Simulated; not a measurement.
# Geometry relaxation, with input and output: NaSb3

NaSb3 (4 atoms in the cell), computed with DFT PBE, scalar-relativistic, plane waves, PAW, no spin polarisation.

The structure was made by swapping elements on the sites of another compound; it need not be a known phase. It belongs to a series of runs on one base structure; here: ReO3 type (Pm-3m, No. 221). Figures and captions count atoms from 1; the log counts them from 0 in places.

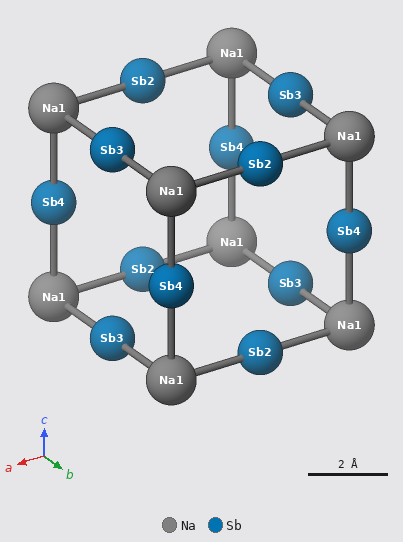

*The starting structure (ball-and-stick view of the cell of the calculation, seen at an oblique angle; atoms are numbered from 1 in the order of the input).*

Near neighbours in the crystal (not all of them lie inside the picture): Na has 6 Sb at 2.73 Å; Sb has 2 Na at 2.73 Å.

### The input
```yaml
crystal:
  lattice:
    - [5.4594233338, 0.0, 0.0]
    - [0.0, 5.4594233338, 0.0]
    - [0.0, 0.0, 5.4594233338]
  atoms:
    - { symbol: Na, position: [0.0, 0.0, 0.0] }
    - { symbol: Sb, position: [0.5, 0.0, 0.0] }
    - { symbol: Sb, position: [0.0, 0.5, 0.0] }
    - { symbol: Sb, position: [0.0, 0.0, 0.5] }
basis:
  ecutwfc: 420
kpoints:
  mp_grid: { grid: [8, 8, 8] }
hamiltonian:
  xc: pbe
scf:
  occupations: { method: gaussian, width: 0.1 }
output:
  forces: true
  stress: true
  eigenvalues: true
relax:
  adjacent_minimum: "off"
  f_tol: 0.01
  max_steps: 80
  cell: { stress_tol: 0.05 }
```

Run on 1 thread of AMD EPYC (Zen 3), 128 GiB of memory available, shared host.

Command:
```bash
dft run input.yaml --threads 1 --pin off --max-ram 2560MiB --backend cpu --events-out ev --progress --plain --runs-dir out
```

### Output
```
Engine: dft, x86_64-unknown-linux-gnu
Pseudopotentials: kind: paw
Pseudopotential: Na, paw, valence charge 9, recommended cutoff 420 eV (normal), Na.paw
Pseudopotential: Sb, paw, valence charge 15, recommended cutoff 420 eV (normal), Sb.paw
Functional definition: PBE
  parameter kappa = 0.804
  parameter beta = 0.06672455060314922
  exchange = pbe_x(kappa = kappa, mu = beta*pi^2/3)
  correlation = pbe_c(beta = beta)
Crystal: 4 atoms, lattice volume = 162.720 Å³
Basis set: ecut = 420 eV, 3191 PW (Γ), exchange–correlation on 80×80×80 points (8 copies of the dense FFT grid, shifted against one another)
Bands: 33, of which v1, the nominal top of the filled ones, is band 27 counted from 1 (26 counted from 0)
Symmetry: 48 space group operations
Space group: Pm-3m (ITA 221), of the structure as read, at distance tolerance 5.5e-5 Å
k-points: 35 of 512
Non-local potential: Na, projectors of the file, l = 0: 3, l = 1: 2, l = 2: 1
Non-local potential: Sb, projectors of the file, l = 0: 2, l = 1: 2, l = 2: 2, l = 3: 2
PAW form: soft (Blöchl's): semilocal exchange-correlation on the pseudo side does not see the compensation charge
PAW one-centre angular grid: Na, 110 points (default); XC on 64 Gauss nodes
PAW one-centre angular grid: Sb, 590 points (default); XC on 64 Gauss nodes
Initial density: superposition of atomic densities (neutral atoms: chi_scale 0, normalization atom), corrected by the library's trained network
Initial wavefunctions: pseudopotential atomic-orbital guess
Functional: x = pbe(κ = 0.804, μ = 0.2195149727645171), c = pbe(β = 0.06672455060314922)
SCF iter   1: F=—  HF=-20936.108874 eV  |F-HF|=—  |Δ(HF+E_count)|=         —  Δρ=1.22e-3  dr2=6.85e-3  ethr=1.77e-3  ⟨swp⟩=7.9  Hψ=4943  notcnv=0
preconditioner: auto → LDOS  [metal: Δε(μ)=0.018 eV  Ē_g=6.663 eV  σ=0.100 eV  W_gap=0.10  n_scr=26 (ndim 8)  ℏωp=11.6 eV  f_vac=0.167  D(μ)=4.02/eV (n_scr^D=26)  β→1.0]
SCF iter   2: F=—  HF=-20936.107541 eV  |F-HF|=—  |Δ(HF+E_count)|=   1.33e-3  Δρ=8.18e-4  dr2=6.80e-4  ethr=1.27e-5  ⟨swp⟩=2.2  Hψ=2514  notcnv=0  defer=6
SCF iter   3: F=—  HF=-20936.107561 eV  |F-HF|=—  |Δ(HF+E_count)|=   2.01e-5  Δρ=1.81e-4  dr2=5.42e-5  ethr=1.26e-6  ⟨swp⟩=2.1  Hψ=2055  notcnv=0  defer=6
SCF iter   4: F=—  HF=-20936.107710 eV  |F-HF|=—  |Δ(HF+E_count)|=   1.49e-4  Δρ=5.01e-5  dr2=7.66e-6  ethr=1.00e-7  ⟨swp⟩=2.0  Hψ=2070  notcnv=0  defer=6
SCF iter   5: F=—  HF=-20936.107711 eV  |F-HF|=—  |Δ(HF+E_count)|=   1.11e-6  Δρ=1.51e-5  dr2=4.33e-7  ethr=1.42e-8  ⟨swp⟩=3.0  Hψ=2116  notcnv=0  defer=6
SCF iter   6: F=-20936.107711 eV  HF=-20936.107711 eV  |F-HF|=1.21e-8  |Δ(HF+E_count)|=   1.16e-7  Δρ=4.34e-6  dr2=1.47e-8  ethr=1.85e-10  ⟨swp⟩=10.3  Hψ=5616  notcnv=0
SCF 1 converged in 6 iterations: F = -20936.107711 eV  dr2 = 1.47e-8
  greatest PAW one-centre occupation: 1.000 electrons in one spin orbital (limit 2), on the Na atom at site 0 (counted from 0), in its partial waves of l = 0
relax step   1: F+E_penalty+E_count = -20936.10771114 eV  Δ(F+E_penalty+E_count) = +0.000e0 eV  max|allowed force component| = 1.874e-29 eV/Å  Δτ_max = 0.0000 Å  P = -0.020 GPa  Ω = 162.720 Å³  (6 SCF iters, dr2 threshold 1.00e-7 eV, accepted)
Initial density: handed on by an earlier stage of this run
Initial wavefunctions: pseudopotential atomic-orbital guess (no wavefunctions were taken with the density)
iter 1 solved again at ethr=5.60e-7 eV; its pass at ethr=3.10e-3 eV (dr2=3.03e-4 eV) is discarded
SCF iter   1: F=—  HF=-20936.107560 eV  |F-HF|=—  |Δ(HF+E_count)|=         —  Δρ=7.61e-6  dr2=5.42e-8  ethr=5.60e-7  ⟨swp⟩=3.0  Hψ=7616  notcnv=0
eigensolver tolerance schedule: the retry pair's looser diagonalisation over-reported the residual by 5582.37 of it (diagonalisation noise at an unbounded share of the residual, at the tolerance the schedule requests for it); recorded, not acted on — ethr = c·dr2/N_el stays at c = 1.0e-1
preconditioner: auto → LDOS  [metal: Δε(μ)=0.025 eV  Ē_g=6.662 eV  σ=0.100 eV  W_gap=0.14  n_scr=26 (ndim 8)  ℏωp=11.6 eV  f_vac=0.163  D(μ)=3.96/eV (n_scr^D=26)  β→1.0]
SCF iter   2: F=—  HF=-20936.107711 eV  |F-HF|=—  |Δ(HF+E_count)|=   1.52e-4  Δρ=8.94e-6  dr2=6.69e-8  ethr=1.00e-10  ⟨swp⟩=3.4  Hψ=2490  notcnv=0
SCF iter   3: F=—  HF=-20936.107711 eV  |F-HF|=—  |Δ(HF+E_count)|=   2.80e-8  Δρ=2.38e-6  dr2=5.26e-9  ethr=1.00e-10  ⟨swp⟩=2.0  Hψ=2038  notcnv=0
SCF iter   4: F=—  HF=-20936.107711 eV  |F-HF|=—  |Δ(HF+E_count)|=   3.50e-9  Δρ=9.68e-7  dr2=7.51e-10  ethr=9.74e-12  ⟨swp⟩=2.2  Hψ=2072  notcnv=0
SCF iter   5: F=—  HF=-20936.107711 eV  |F-HF|=—  |Δ(HF+E_count)|=  6.55e-10  Δρ=1.69e-7  dr2=4.46e-11  ethr=1.39e-12  ⟨swp⟩=2.0  Hψ=2075  notcnv=0
SCF iter   6: F=-20936.107711 eV  HF=-20936.107711 eV  |F-HF|=7.28e-12  |Δ(HF+E_count)|=  7.28e-12  Δρ=3.15e-8  dr2=1.15e-12  ethr=1.00e-12  ⟨swp⟩=6.9  Hψ=4277  notcnv=0
SCF 2 converged in 6 iterations: F = -20936.107711 eV  dr2 = 1.15e-12
relax step   2: F+E_penalty+E_count = -20936.10771115 eV  Δ(F+E_penalty+E_count) = -9.866e-9 eV  max|allowed force component| = 2.293e-29 eV/Å  Δτ_max = 0.0000 Å  P = -0.020 GPa  Ω = 162.720 Å³  stress off target by 1.98e-2 GPa  SCF on the basis re-selected at this cell (its energy is not comparable with the rows above)  (6 SCF iters)
```

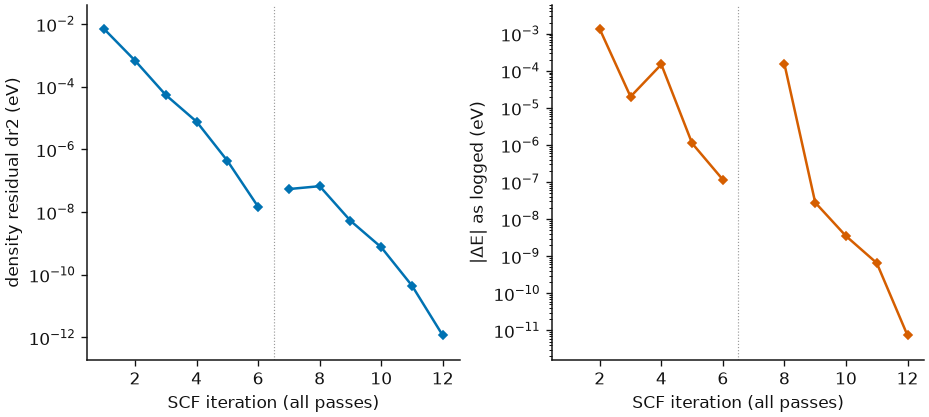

*Convergence of the self-consistent field: density residual dr2 and size of the energy change against the SCF iteration. The dotted lines part the SCF passes of the relaxation: geometry steps, rejected trials and re-solves on a re-selected basis.*

The passes take 6 and 6 iterations.

```
basis re-selected at this cell: Δ(F+E_penalty+E_count) = -9.866e-9 eV, ΔP = +0.000 GPa vs the last step (what re-selecting the basis moved, of the pressure what is left beyond the Pulay correction that the steps carried, after the strain that the cell walked since its last selection, with what the two solves' SCF thresholds leave and, on support functions, any second-order correction that the steps lacked; it is no measure of the basis error at this ecutwfc). This SCF's stress stands 1.98e-2 GPa from its target on what of the cell is left free (relax.cell.stress_tol is 5.00e-2 GPa) and its largest allowed force component is 2.29e-29 eV/Å (relax.f_tol is 1.00e-2 eV/Å): within both
SCF converged after 6 iterations
Free energy (F): -20936.107711 eV
Harris-Foulkes:  -20936.107711 eV  (|F-HF|=7.28e-12)
Internal energy: -20936.087916 eV  (E = F + TS)
E sigma→0 (E₀):  -20936.097813 eV
Entropy (-TS):   -0.019795 eV (-4.949 meV/atom)
Fermi energy:    4.212905 eV
--- Per-component energies (eV) ---
  E_band       = -952.649927
  E_kinetic    = 735.391440
  E_local      = -7895.964521  (includes V_loc(G=0)·N_el)
  E_nonlocal   = 1199.522608
  E_hartree    = 3428.476746
  E_xc         = -449.841216
  E_vxc        = -332.558199  (∫ρ·V_xc dr)
  E_paw        = -13985.299466  (= ΣΔE_a)
  E_vpaw       = -1515.994684  (= ΣTr[D̂ρ^β])
  E_aug_tail   = -0.000034  (compensation charges beyond the density's cutoff)
  E_ewald      = -3968.373472
  E_smearing   = -0.019795  (= −TS)
  E_closure    = 0.000000  (closes the sum)
  Σ components = -20936.107711   (vs F -20936.107711, Δ=0.00e0)
--- Forces (eV/Å), atoms counted from 1 ---
  atom   1  Na    -0.00000000     0.00000000     0.00000000
  atom   2  Sb     0.00000000    -0.00000000     0.00000000
  atom   3  Sb     0.00000000     0.00000000     0.00000000
  atom   4  Sb     0.00000000     0.00000000     0.00000000
  max |Σ_I F_I| component: 9.13e-29 eV/Å
--- Stress (GPa, compression-positive) ---
       -0.019841      -0.000000       0.000000
       -0.000000      -0.019841       0.000000
        0.000000       0.000000      -0.019841
  P = ⅓ Tr σ = -0.0198 GPa (-0.198 kbar)
--- Band table (eV; the first three rows and the last of 35) ---
  k-point 0: bands = ["-47.5117", "-24.7548", "-24.7443", "-24.7443", "-24.7328", "-24.7328", "-24.7328", "-24.7257", "-24.7257", "-24.7231", "-24.7231", "-24.7231", "-24.7144", "-24.7088", "-24.7088", "-24.7088", "-19.4828", "-19.4828", "-19.4828", "-5.6733", "-3.5772", "-3.5772", "1.7480", "1.7480", "1.7480", "4.7875", "4.7875", "4.7875", "5.9471", "5.9471", "5.9471", "7.4559", "9.4792"]
  k-point 1: bands = ["-47.5117", "-24.7547", "-24.7453", "-24.7443", "-24.7327", "-24.7319", "-24.7319", "-24.7257", "-24.7253", "-24.7232", "-24.7231", "-24.7231", "-24.7147", "-24.7097", "-24.7097", "-24.7088", "-19.4827", "-19.4827", "-19.4816", "-5.6209", "-3.6739", "-3.5715", "1.8051", "1.8051", "1.8698", "4.6767", "4.6798", "4.6798", "5.6353", "5.8171", "5.8171", "7.6329", "9.5234"]
  k-point 2: bands = ["-47.5116", "-24.7545", "-24.7476", "-24.7443", "-24.7325", "-24.7295", "-24.7295", "-24.7257", "-24.7243", "-24.7234", "-24.7230", "-24.7230", "-24.7158", "-24.7123", "-24.7123", "-24.7088", "-19.4825", "-19.4825", "-19.4788", "-5.4724", "-3.9245", "-3.5576", "1.9648", "1.9648", "2.2126", "4.3491", "4.3491", "4.4376", "4.9367", "5.6454", "5.6454", "8.1239", "9.6426"]
  k-point 34: bands = ["-47.5114", "-24.7553", "-24.7553", "-24.7553", "-24.7280", "-24.7280", "-24.7280", "-24.7277", "-24.7218", "-24.7218", "-24.7217", "-24.7217", "-24.7217", "-24.7121", "-24.7121", "-24.7121", "-19.4734", "-19.4734", "-19.4734", "-4.2300", "-4.2300", "-4.2300", "0.1921", "1.9449", "1.9449", "1.9449", "5.4835", "5.4835", "6.5526", "6.5526", "6.5526", "7.6603", "10.7222"]
--- Relaxed structure (1 steps of the walk, 1 accepted, 1 SCFs on fresh bases) ---
  F+E_penalty+E_count = -20936.10771115 eV   max|allowed force component| = 2.293e-29 eV/Å   (the final SCF, on the basis selected at the relaxed cell)
  cell:  # Å, volume = 162.7198 Å³
    - [5.4594233338, 0.0, 0.0]
    - [0.0, 5.4594233338, 0.0]
    - [0.0, 0.0, 5.4594233338]
  atoms:
    - { symbol: Na, position: [0.0, 0.0, 0.0] }
    - { symbol: Sb, position: [0.5, 0.0, 0.0] }
    - { symbol: Sb, position: [0.0, 0.5, 0.0] }
    - { symbol: Sb, position: [0.0, 0.0, 0.5] }
```

### Trajectory as extended XYZ (Å, eV, eV/Å), 2 frames, from step=1 to step=2
```
4
Lattice="5.4594 0.0000 0.0000 0.0000 5.4594 0.0000 0.0000 0.0000 5.4594" Properties=species:S:1:pos:R:3:forces:R:3 step=1 energy=-20936.10771 pressure_GPa=-0.02
Na    0.0000    0.0000    0.0000    0.0000   0.0000   0.0000
Sb    2.7297    0.0000    0.0000    0.0000   0.0000   0.0000
Sb    0.0000    2.7297    0.0000    0.0000   0.0000   0.0000
Sb    0.0000    0.0000    2.7297    0.0000   0.0000   0.0000
4
Lattice="5.4594 0.0000 0.0000 0.0000 5.4594 0.0000 0.0000 0.0000 5.4594" Properties=species:S:1:pos:R:3:forces:R:3 step=2 energy=-20936.10771 pressure_GPa=-0.02
Na    0.0000    0.0000    0.0000    0.0000   0.0000   0.0000
Sb    2.7297    0.0000    0.0000    0.0000   0.0000   0.0000
Sb    0.0000    2.7297    0.0000    0.0000   0.0000   0.0000
Sb    0.0000    0.0000    2.7297    0.0000   0.0000   0.0000
```

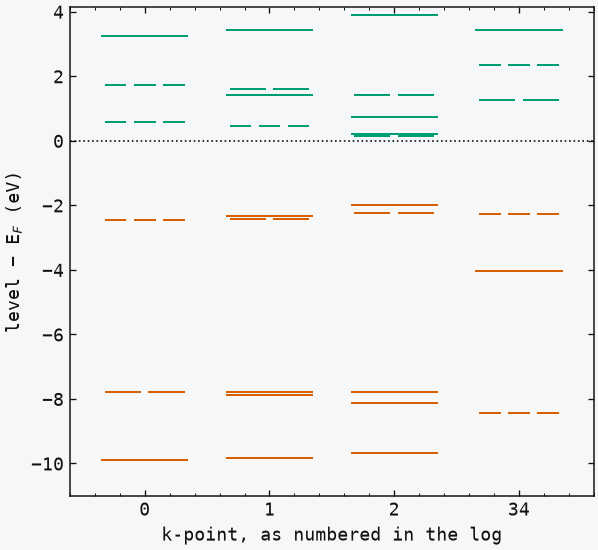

*Kohn–Sham levels near the Fermi level (dotted) at the few k-points that the log prints; levels within 0.02 eV of each other stand side by side.*

The system is metallic on the full mesh.

### Summary

```tsv
quantity	value
outcome	converged
space group (tolerance 0.01 Å)	Pm-3m (221)
electrons treated	54
free energy	−20936.1077 eV
Fermi energy	4.213 eV
gap on the k-point mesh	none (metallic)
pressure	−0.02 GPa
final volume	162.72 Å³
largest force (length of the vector) at the end	under 0.001 eV/Å
final cell	a = 5.459 Å, b = 5.459 Å, c = 5.459 Å, α = 90.00°, β = 90.00°, γ = 90.00°
wall time	15 s
peak memory	0.53 GiB
```
